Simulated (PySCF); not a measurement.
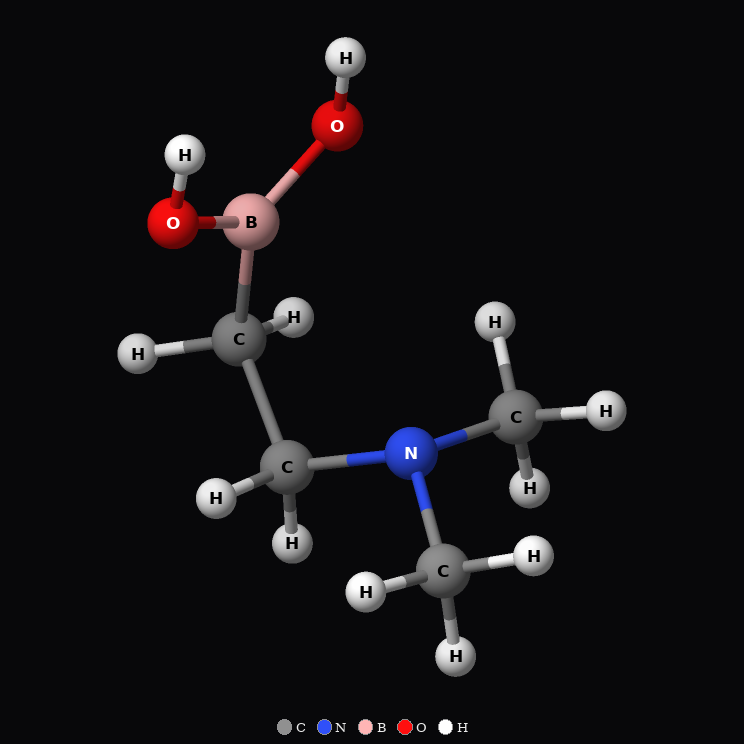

Ball-and-stick drawing of a structure.

The computed structure is the end point of a GFN2-xTB optimisation. No frequency run is at hand to confirm it as a minimum.

**Count the atoms of each element.**

C4H12BNO2, 20 atoms: 4 carbon, 12 hydrogen, 1 boron, 1 nitrogen and 2 oxygen.

**Name some functional groups or characteristic bonds that it holds.**

Among them: tertiary amine.

**What is the point group of this geometry?**

C1.

More results for the same structure follow; atom numbers are the same in all pictures, views and colours differ.

Shape

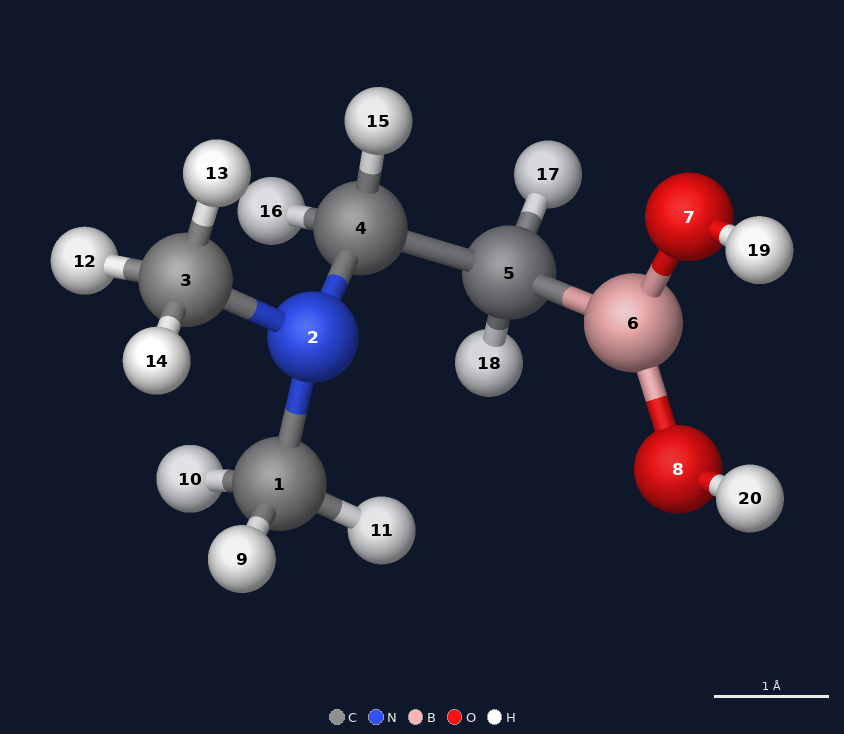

No frequency run is at hand to confirm it as a minimum.

List the bonds and their lengths. Leave out bonds to hydrogen.

```tsv
bond	length (Å)	order
C1–N2	1.448	single
N2–C3	1.447	single
N2–C4	1.455	single
C4–C5	1.534	single
C5–B6	1.599	single
B6–O7	1.353	single
B6–O8	1.356	single
```

Electronic properties

No frequency run is at hand to confirm it as a minimum. Level of theory: PBE0/def2-SVPD, gas phase (PySCF 2.14.0). Excitations: vertical, linear response.

Computed properties:

- dipole moment: 1.84 D
- HOMO energy (Kohn–Sham orbital): −6.08 eV
- LUMO energy (Kohn–Sham orbital): −0.18 eV
- HOMO–LUMO gap: 5.91 eV
- mean static polarisability: 81.2 bohr³
- lowest vertical singlet excitation: 5.12 eV
- its oscillator strength: 0.007
- brightest of the 6 lowest singlets: 5.96 eV
- its oscillator strength: 0.04

Quadrupole coupling

No frequency run is at hand to confirm it as a minimum. Electric field gradients from the ground-state density, PBE0/pcSseg-1 (PySCF 2.14.0), non-relativistic apart from any core potentials.

Give the largest field-gradient component, the quadrupole coupling constant and the asymmetry for 14N at N2 (Q = 20.44 mb), 11B at B6 (Q = 40.59 mb), 17O at O7 (Q = −25.6 mb), 17O at O8 (Q = −25.6 mb), 2H at H9 (Q = 2.86 mb), 2H at H10 (Q = 2.86 mb).

| atom | V_zz (a.u.) | e²qQ/h (MHz) | η |
| --- | --- | --- | --- |
| N2 | −1.231 | −5.91 | 0.03 |
| B6 | 0.360 | 3.44 | 0.47 |
| O7 | 1.488 | −8.95 | 0.16 |
| O8 | 1.473 | −8.86 | 0.15 |
| H9 | 0.309 | 0.208 | 0.06 |
| H10 | 0.285 | 0.191 | 0.06 |

Charges

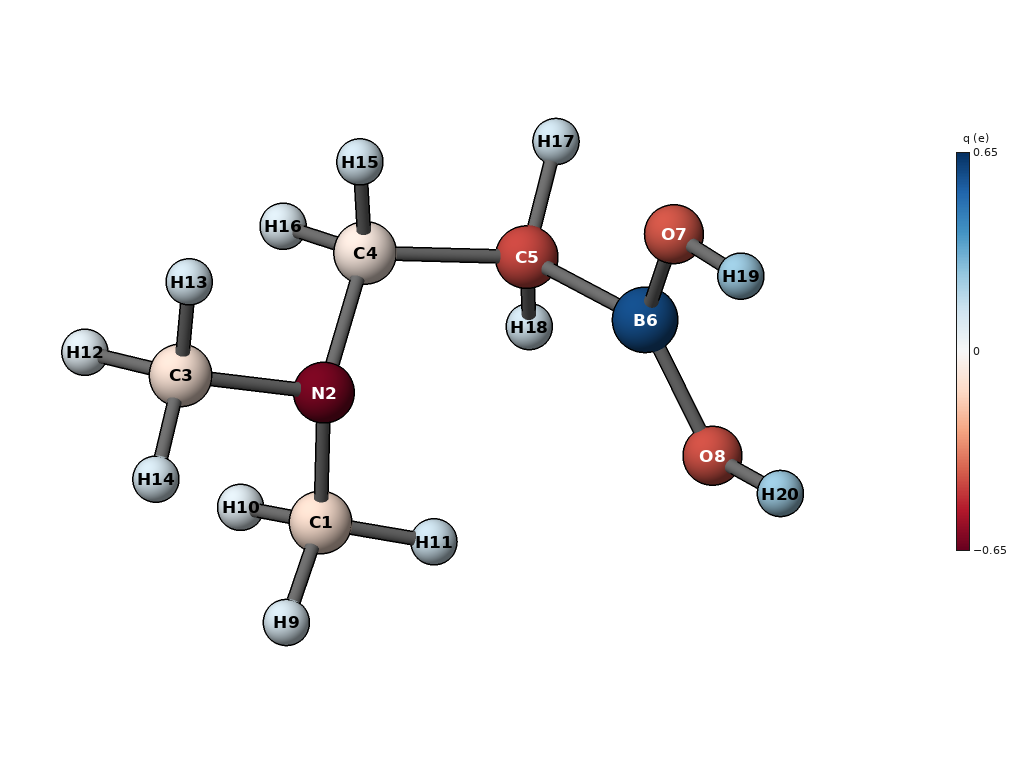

Atoms are coloured by their Mulliken charges. No frequency run is at hand to confirm it as a minimum. Properties computed with PBE0/pcSseg-1, gas phase (PySCF 2.14.0).

List the Mulliken charges.

```
atom  value (e)
  C1      −0.10
  N2      −0.61
  C3      −0.09
  C4      −0.06
  C5      −0.43
  B6       0.57
  O7      −0.41
  O8      −0.41
  H9       0.11
 H10       0.07
 H11       0.14
 H12       0.07
 H13       0.11
 H14       0.11
 H15       0.12
 H16       0.09
 H17       0.13
 H18       0.12
 H19       0.24
 H20       0.23
```

NMR shielding

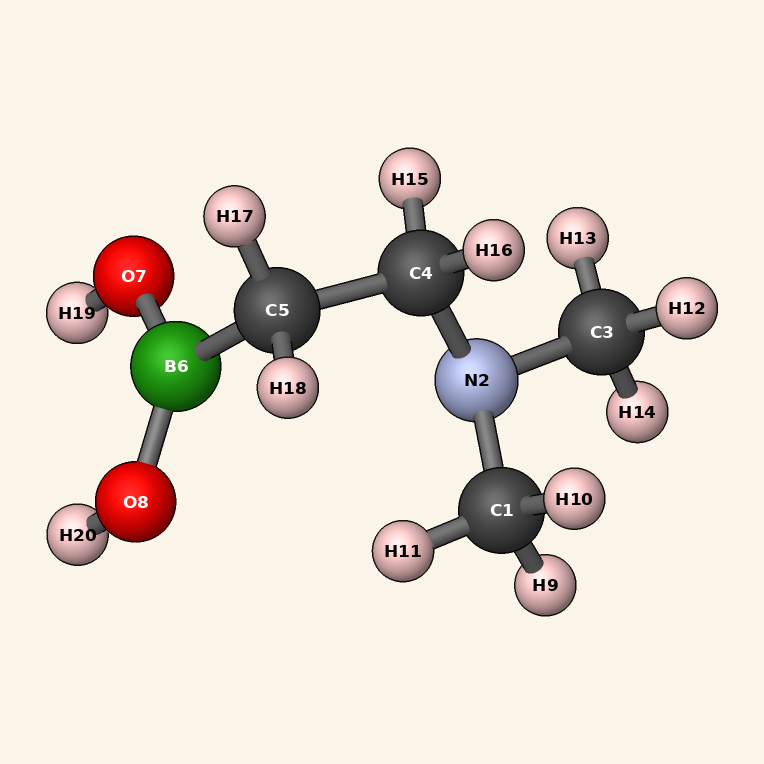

No frequency run is at hand to confirm it as a minimum. Properties computed with GIAO PBE0/pcSseg-1 NMR shielding, non-relativistic, gas phase (PySCF 2.14.0). Principal shieldings σ11 ≤ σ22 ≤ σ33, span Ω = σ33 − σ11, skew κ = 3(σiso − σ22)/Ω.

Give the shielding tensors of the B atoms.

```csv
atom,σ11,σ22,σ33,σiso,Ω,κ
B6,53.9,67.7,93.7,71.8,39.8,0.30
```

Shieldings and span in ppm.

Mulliken values depend strongly on the basis set and can even reverse the polarity of a bond. The geometry is semi-empirical. Around B such bond lengths and angles can be off by a tenth of an ångström or more and by several degrees, and values that hang on the shape move with them.

Wall times with 20 atoms in the input: PBE0/pcSseg-1 NMR shielding, 58 s; TDDFT PBE0/def2-SVPD, 73 s. They ran on one thread of Intel Xeon Platinum 8488C. Each time covers all that its run computed. The hosts were shared, so the times are rough.
